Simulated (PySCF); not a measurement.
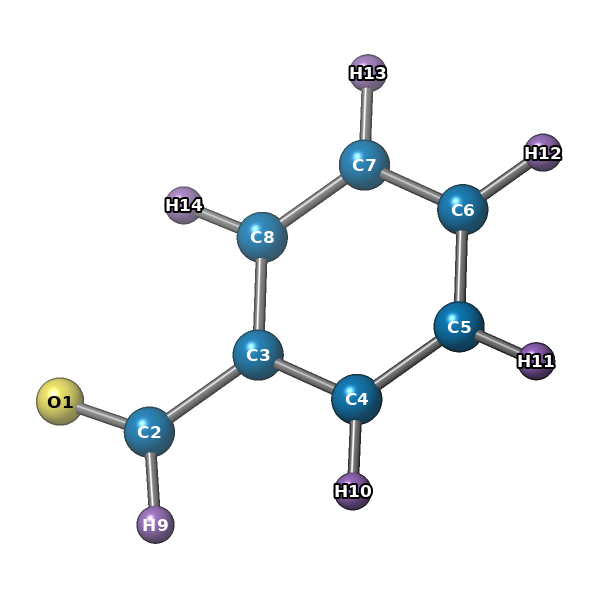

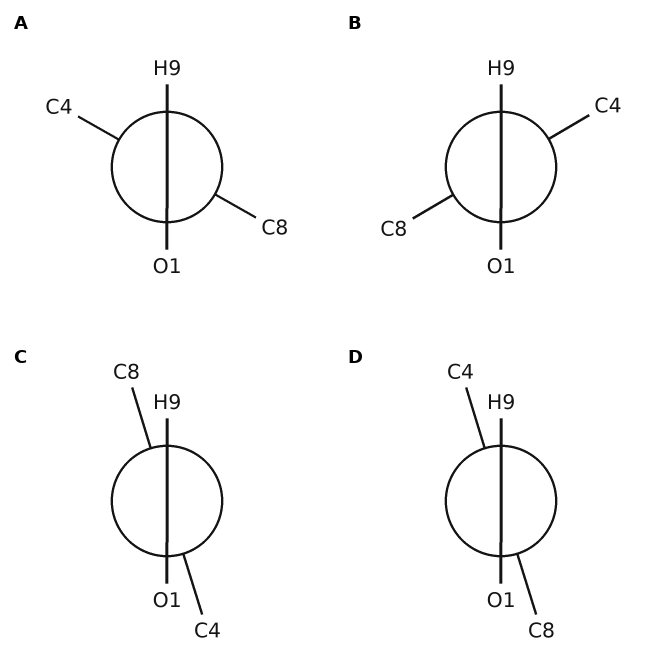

Distant atoms are faded towards the background colour. Bonds that would overlap in a projection are set slightly apart. Computed geometry: PBE0-D3(BJ)/def2-SVP optimisation. No frequency run is at hand to confirm it as a minimum.

Which Newman projection shows the view along C2–C3, with C2 in front?

D. The torsion angle O1–C2–C3–C4 is 180°, antiperiplanar (anti).

The PBE0-D3(BJ)/def2-SVP geometry optimisation behind this (14 atoms in its input) took 34 s of wall time on one thread (processor not recorded).
